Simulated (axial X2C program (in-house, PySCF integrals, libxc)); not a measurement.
## BaAs: relativistic diatomic calculation

BaAs, single determinant with M_S = 1/2 and |Λ| = 1. Computed at this level: PBE0, spin-free X2C-1e, Ba dyall-cv3z, As dyall-cv3z (cores contracted) (axial X2C program (in-house, PySCF integrals, libxc)).

Input:
```
{"zs": [56, 33], "q": 0, "bas": ["dyall-cv3z", "dyall-cv3z"], "levels": ["PBE0", "HF", "TPSS"], "cc": true, "r0": 3.17, "thr": -2.0, "nmax": 90, "npts": 10, "nst": 2, "ntry": 6}
```

The line is the task of a batch: nuclear charges, charge, bases, the levels to run, a first guess of the distance and further settings. This report covers PBE0 without spin-orbit coupling. The log is that of the reference distance 2.811 Å.

Hardware: 1 thread of Arm Neoverse V2, 24 GiB of memory available, shared host.

The run was one of a batch that the task file lists, launched with:
```bash
python <driver script> task.json out
```

Log:
```
spin-free X2C-1e  PBE0
basis functions 248  fitting functions 1310  grid points 5804
iter        total energy     max residual
   1     -10395.015933844     4.77e-01
   2     -10395.021474725     5.16e-04
   3     -10395.021476683     1.72e-04
   4     -10395.021477046     1.28e-04
   5     -10395.021477112     5.59e-05
   6     -10395.021477145     3.28e-05
   7     -10395.021477158     1.90e-05
   8     -10395.021477171     1.72e-05
   9     -10395.021477178     8.72e-06
converged
one-electron -14949.91533048  Coulomb 4490.98006883  exact exchange -69.91665127  xc functional -214.05981178  nuclear repulsion 347.89024752
```

The points of the curve:

| R (Å) | E (hartree) | dipole (D; origin at the first atom, positive when the second is positive) | highest filled (eV) | lowest empty (eV) |
| --- | --- | --- | --- | --- |
| 2.642 | −10395.016892 | −8.66 | −3.83 | −2.14 |
| 2.727 | −10395.020548 | −8.98 | −3.82 | −2.06 |
| 2.811 | −10395.021477 | −9.21 | −3.73 | −1.99 |
| 2.909 | −10395.020014 | −9.34 | −3.65 | −1.97 |
| 3.008 | −10395.016619 | −9.28 | −3.60 | −2.04 |

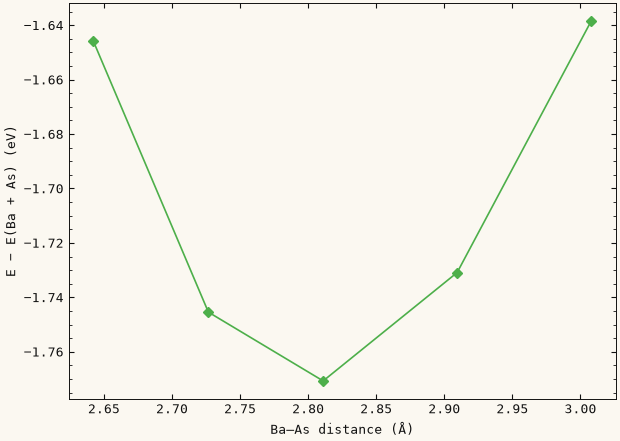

Fig. 1: Energy at 5 bond lengths, for one set of occupations held fixed; the line joins the points. A polynomial of degree 3 through 5 points gives rₑ = 2.803 Å, ωₑ = 211.3 cm⁻¹ and Bₑ = 0.04420 cm⁻¹. The minimum lies 1.77 eV below Ba + As, each computed as one determinant at the same level.

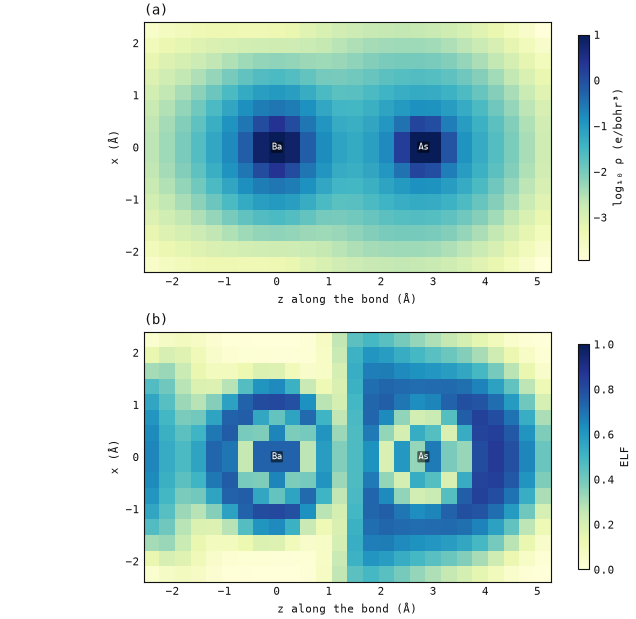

Fig. 2: (a) electron density on a logarithmic scale; (b) electron localisation function, in a plane that holds the axis, at 2.81 Å, on points 0.3 Å apart (one half computed, the other mirrored); the structure near the nuclei is finer than these points.

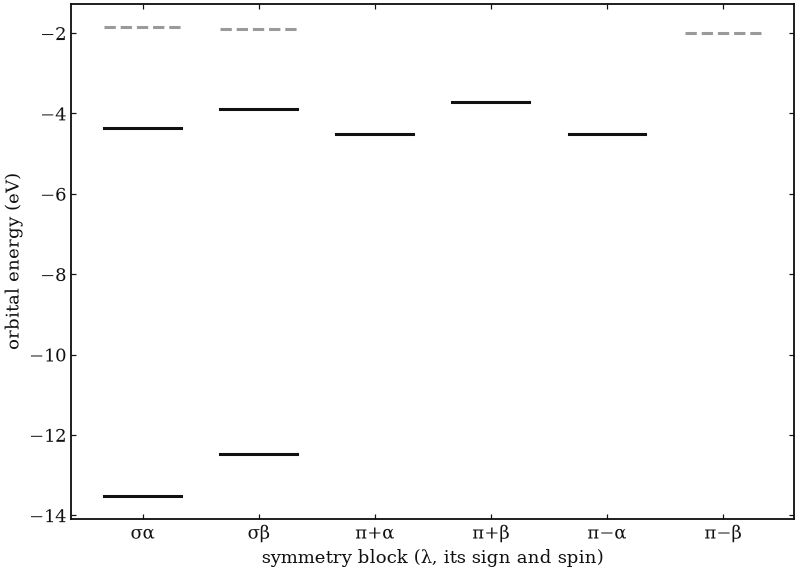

Fig. 3: Orbital energies near the frontier at 2.81 Å, filled (solid) and empty (dashed); a label such as π−α means λ = −1 and α spin. The highest filled orbital (π+β; 67 % As p, 26 % Ba d) lies at −3.73 eV, the lowest empty one (π−β; 61 % As p, 32 % Ba d) at −1.99 eV.

Results in brief:

| quantity | value |
| --- | --- |
| outcome | converged |
| bond length rₑ | 2.803 Å |
| ωₑ | 211.3 cm⁻¹ |
| energy at the minimum | −10395.02148 hartree |
| depth below the fragments | 1.77 eV |
| largest ⟨S²⟩ along the curve | 0.90 |
| wall time | 11 s |
| peak memory | 1 GiB |

Notes:

⟨S²⟩ reaches 0.90 where a pure state of this multiplicity has 0.75, so the determinant is spin-contaminated. Limits: 5 of the 10 points asked for were kept.
